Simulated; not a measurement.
```xyz
11

C     0.4642   -0.8693    1.8848
O     0.5826   -0.8649    0.4716
Sn   -0.1526    0.5696   -0.5809
N    -0.0881    0.1815   -2.5254
F     0.8007    2.1881   -0.2768
F    -1.8807    0.9291    0.1544
H     1.0749   -0.0847    2.3434
H     0.8269   -1.8380    2.2351
H    -0.5726   -0.7473    2.2139
H    -0.7461   -0.5316   -2.8137
H    -0.2437    1.0105   -3.0857
```

Geometry: PBE0-D4/def2-TZVP; core potentials replace the inner electrons of Sn.

Method: RKS PBE0-D4/def2-TZVPP.

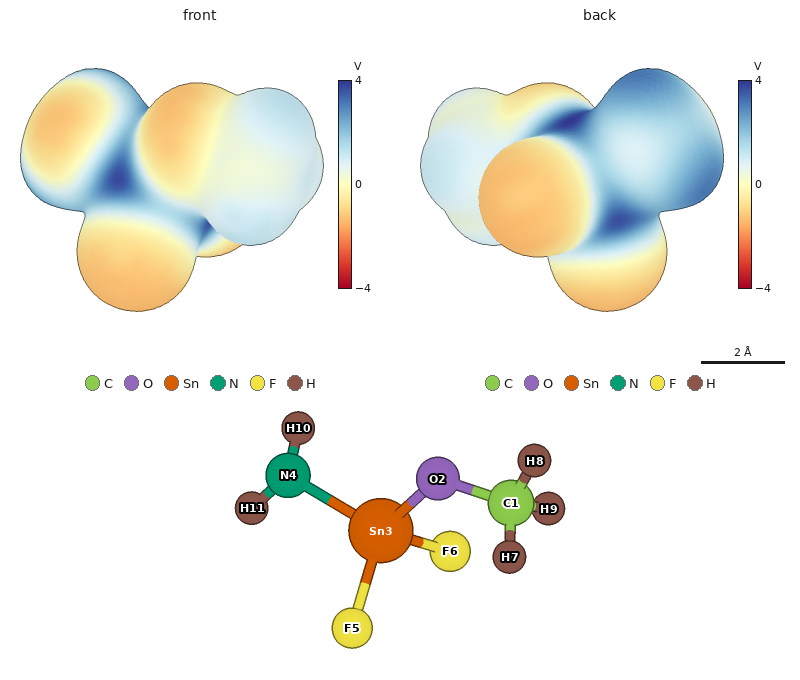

CH5F2NOSn (SMILES C[O][Sn]([NH2])([F])[F]). The molecular electrostatic potential painted on the density surface at 0.004 e/bohr³, seen from the front and from behind; the colour scale runs from red (negative) to blue (positive). The bare structure is drawn below in the same view.

**Which sites attract a positive test charge, and which a negative one?**

A positive charge is drawn to the negative regions and a negative charge to the positive ones. The most negative region (about −1.4 V) lies over F5 and F6, the most positive (about +3.8 V) over Sn3.

Run time: the PBE0-D4/def2-TZVPP single point behind this (11 atoms in its input) took 5.5 s (wall time) on 2 threads (processor not recorded). Launch command: `dft run in.yaml --threads 2 --pin off --events-out ev --progress --plain --max-ram 32768MiB --backend cpu`. The program was a development build.
